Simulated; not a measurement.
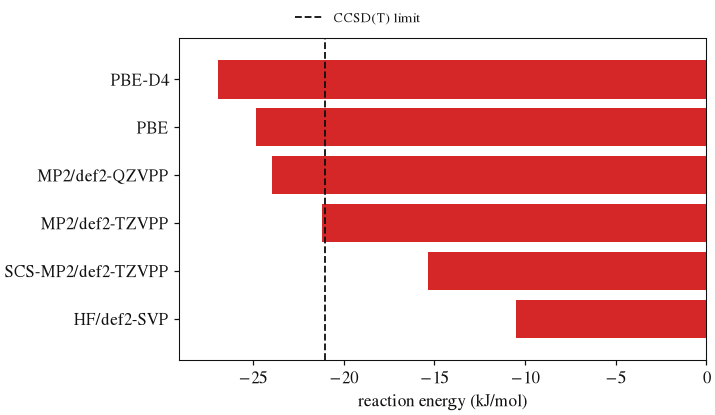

Electronic reaction energy of CH₉GeNSi ([SiH3]N[CH2][GeH3]) + CH₆SiTe (C[SiH2][TeH]) → CH₈Si₂Te (C[SiH2][Te][SiH3]) + CH₇GeN (N[CH2][GeH3]) (SMILES in brackets) at several levels (functionals in def2-TZVPP unless a basis is named), isolated molecules at PBE0-D4 triple-zeta geometries, minima by their frequencies, no zero-point or thermal terms. The line is frozen-core CCSD(T) at the basis limit (MP2 extrapolated from triple and quadruple zeta, plus CCSD(T) less MP2 in a smaller set). No dispersion term is added to PBE. The distance of MP2/def2-QZVPP, MP2/def2-TZVPP, SCS-MP2/def2-TZVPP and HF/def2-SVP to the limit includes basis error. Core potentials past Kr. The limit lies 5.3 kJ/mol from CCSD(T)/def2-TZVPP, so the line itself is uncertain by a part of that.

Question: What range do the values span, the line included?

Answer: From −26.9 kJ/mol (PBE-D4) to −10.5 kJ/mol (HF/def2-SVP).

Question: Give the values.

Answer:
```tsv
level	kJ/mol	less CCSD(T) limit
PBE-D4	−26.9	−5.9
PBE	−24.8	−3.8
MP2/def2-QZVPP	−23.9	−2.9
MP2/def2-TZVPP	−21.2	−0.2
SCS-MP2/def2-TZVPP	−15.4	5.7
HF/def2-SVP	−10.5	10.5
CCSD(T) limit	−21.0	0.0
```

Caveats: no scalar relativity up to krypton; outer-core shells are correlated without core-valence functions, which makes the correlated values less sure; spin-orbit coupling is left out, and with Te it can shift these values; one conformer of each flexible molecule.
